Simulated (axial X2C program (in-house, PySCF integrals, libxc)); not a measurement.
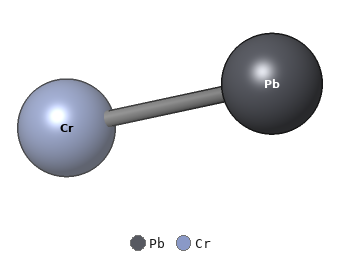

Figure 1. The molecule at the reference distance of 2.817 Å.

## Run report: PbCr, relativistic diatomic calculation

- system: PbCr, single determinant with M_S = 2 and |Λ| = 1.
- method: HF, spin-free X2C-1e, Pb dyall-cv3z, Cr dyall-cv3z (cores contracted) (axial X2C program (in-house, PySCF integrals, libxc))

The input:
```
{"zs": [82, 24], "q": 0, "bas": ["dyall-cv3z", "dyall-cv3z"], "levels": ["PBE0", "HF", "r2SCAN"], "cc": true, "r0": 2.66, "thr": -1.0, "nmax": 90, "npts": 10, "nst": 2, "ntry": 6}
```

The line is the task of a batch: nuclear charges, charge, bases, the levels to run, a first guess of the distance and further settings. This report covers HF without spin-orbit coupling. The log is that of the reference distance 2.817 Å.

Launched within a batch (the task file carries these settings):
```bash
python <driver script> task.json out
```

The program's output:
```
spin-free X2C-1e  HF
basis functions 270  fitting functions 1468  grid points 5805
iter        total energy     max residual
   1     -21929.774741606     6.27e-01
   2     -21929.827041731     1.56e-02
   3     -21929.831037267     4.93e-02
   4     -21929.832256121     1.29e-02
   5     -21929.832542852     3.58e-03
   6     -21929.832681477     5.87e-03
   7     -21929.832728047     2.51e-03
   8     -21929.832753294     7.00e-04
   9     -21929.832761203     1.18e-03
  10     -21929.832763658     4.69e-04
  11     -21929.832764076     6.12e-05
  12     -21929.832764150     8.89e-05
  13     -21929.832764163     2.14e-05
  14     -21929.832764166     7.27e-06
  15     -21929.832764166     4.88e-06
  16     -21929.832764166     6.40e-07
converged
one-electron -30761.29202128  Coulomb 8899.16348837  exact exchange -437.39565869  xc functional 0.00000000  nuclear repulsion 369.69142744
correlated 10  virtual 328  natural virtual 90  E(MP2) -0.161680170  MP2 remainder -0.007377022
iter   CCSD correlation   residual
   1     -0.166539736   1.22e-01
   2     -0.172564495   6.43e-02
   3     -0.175087430   3.79e-02
   4     -0.175949087   2.10e-02
   5     -0.176393917   9.21e-03
   6     -0.176483116   4.01e-03
   7     -0.176487586   1.81e-03
   8     -0.176510249   1.08e-03
   9     -0.176509895   6.58e-04
  10     -0.176515003   3.57e-04
  11     -0.176512052   1.80e-04
  12     -0.176511801   9.35e-05
  13     -0.176511287   4.71e-05
  14     -0.176510839   2.77e-05
  15     -0.176510440   1.77e-05
  16     -0.176510175   9.56e-06
  17     -0.176510036   5.20e-06
  18     -0.176509997   2.99e-06
  19     -0.176509985   1.70e-06
(T) -0.007615622713242593  T1 0.0609  D1 0.1162  max T2 0.085
```

The points of the curve:

| R (Å) | E (hartree) | dipole (D; origin at the first atom, positive when the second is positive) | highest filled (eV) | lowest empty (eV) |
| --- | --- | --- | --- | --- |
| 2.648 | −21929.824136 | 1.96 | −6.05 | −0.34 |
| 2.732 | −21929.829186 | 1.78 | −6.03 | −0.35 |
| 2.817 | −21929.832764 | 1.56 | −6.01 | −0.35 |
| 2.916 | −21929.835565 | 1.29 | −5.99 | −0.37 |
| 3.014 | −21929.837298 | 1.02 | −5.97 | −0.39 |

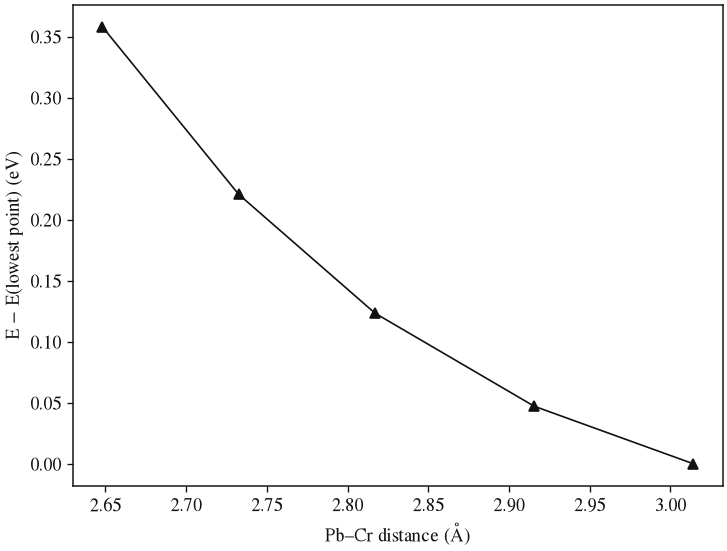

Figure 2. Energy at 5 bond lengths, for one set of occupations held fixed; the line joins the points. The lowest point is at 3.01 Å, the end of the range, so no minimum is bracketed. The lowest point lies 0.03 eV below Pb + Cr.

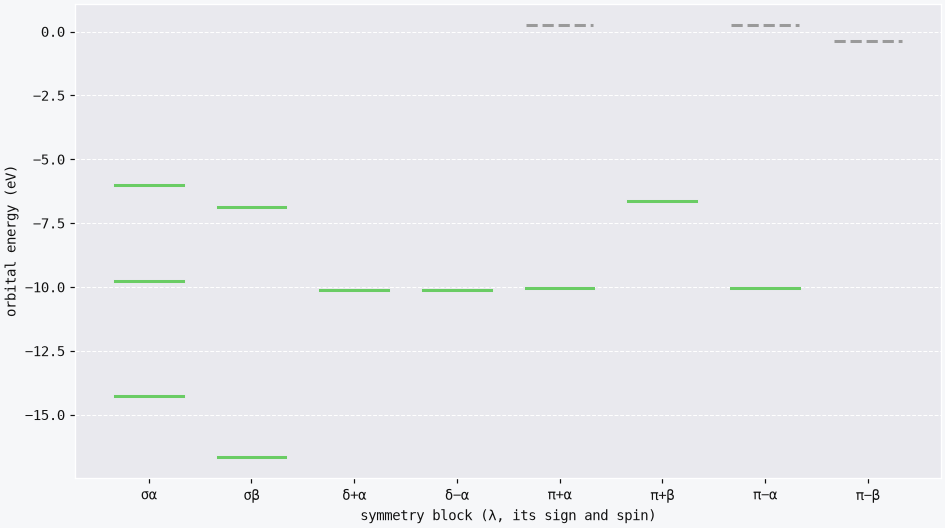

Figure 3. Orbital energies near the frontier at 2.82 Å, filled (solid) and empty (dashed); a label such as π−α means λ = −1 and α spin. The highest filled orbital (σα; 60 % Cr s, 32 % Pb p) lies at −6.01 eV, the lowest empty one (π−β; 82 % Pb p, 14 % Cr p) at −0.35 eV.

Summary:

- outcome: converged
- largest ⟨S²⟩ along the curve: 7.52
- hardware: 1 thread of INTEL XEON PLATINUM @ 2.30GHz (Emerald Rapids), 24 GiB of memory available, shared host
- wall time: 7 s
- peak memory: 0.79 GiB

Remarks:

Hartree–Fock lacks correlation, so it usually binds too weakly. ⟨S²⟩ reaches 7.52 where a pure state of this multiplicity has 6.00, so the determinant is spin-contaminated. To bear in mind: 5 of the 10 points asked for were kept.
